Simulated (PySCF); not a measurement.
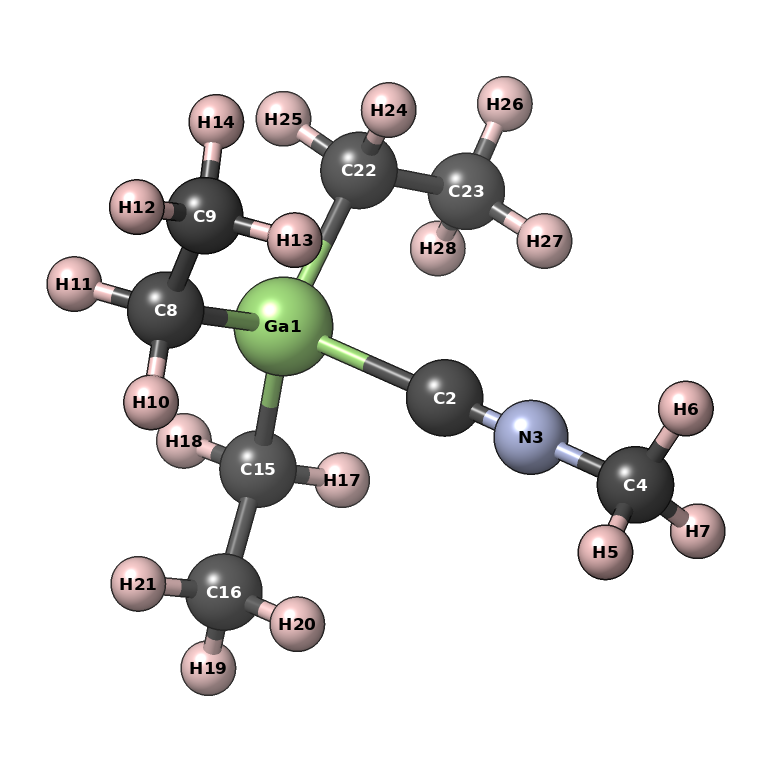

The computed structure is the end point of a PBE0-D3(BJ)/def2-SVP optimisation. No frequency run is at hand to confirm it as a minimum. Method: delta-SCF UKS SCAN, pcX-2 on the ionised atom (unc-x2c-TZVPall on a metal), pcseg-1 elsewhere, spin-free X2C (PySCF 2.14.0).

Give the core-electron binding energies (to vacuum) of C2 1s, N3 1s, C4 1s, C8 1s, C9 1s.

```json
{"atom": "C2", "level": "1s", "binding energy (eV)": "292.1"}
{"atom": "N3", "level": "1s", "binding energy (eV)": "406.6"}
{"atom": "C4", "level": "1s", "binding energy (eV)": "293.7"}
{"atom": "C8", "level": "1s", "binding energy (eV)": "288.7"}
{"atom": "C9", "level": "1s", "binding energy (eV)": "289.8"}
```

The PySCF run behind this (28 atoms in its input) took 63 s of wall time on 2 threads of AMD EPYC 9R45, with a peak memory of 1.6 GiB. The host was shared with other jobs.
